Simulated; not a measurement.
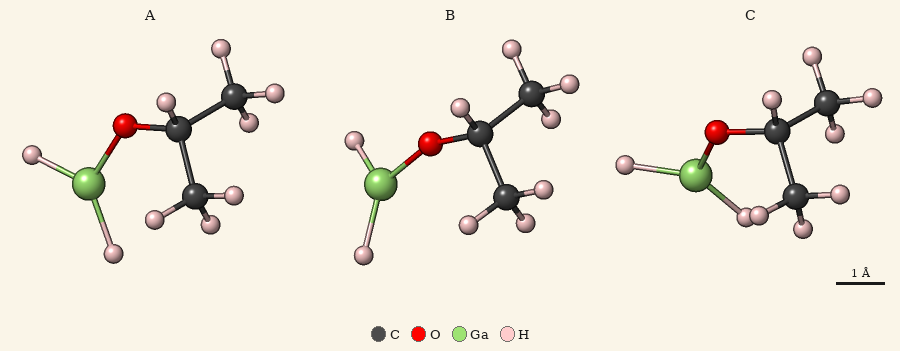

3 geometries from one relaxation of C₃H₉GaO, in shuffled order. Style: ball-and-stick. Shown from a free direction.

The start comes from GFN2-xTB.

Computed with RKS PBE0-D4/def2-TZVP. (force threshold 0.005 eV/Å; at most 150 steps)

Q: Order the frames from highest to lowest energy.

A: B, A, C. They are steps 0, 22, 35, at +6.63 kcal/mol, +0.60 kcal/mol relative to the last. An H atom moves most after the best rigid fit: 2.14 Å. By element the largest moves are H 2.14 Å, O 0.55 Å, Ga 0.37 Å, C 0.27 Å. Some distances before and after: Ga–O 1.698 → 1.785 Å, Ga–H 1.537 → 1.557 Å, Ga–H 1.554 → 1.564 Å, C–C 1.526 → 1.518 Å. Among the angles between lasting bonds that change: C–O–Ga 158.1° → 126.6°, O–Ga–H 123.8° → 120.0°, H–Ga–H 125.5° → 128.0°. Among other motions, groups turn about C–O by about 55°, Ga–O by about 25°. Over 32 accepted moves (35 points after the start) the energy falls by 6.63 kcal/mol. Largest force component: 1.8 eV/Å at the start, 0.0029 eV/Å at the end. The line search rejected the trial steps at points 5, 19, 34 of the run, counted from 0. The forces were under the threshold at step 10 (counted from 0), but the run went on from there. The run took 6.4 min on 4 threads of Intel Xeon @ 2.50GHz, on a shared host.
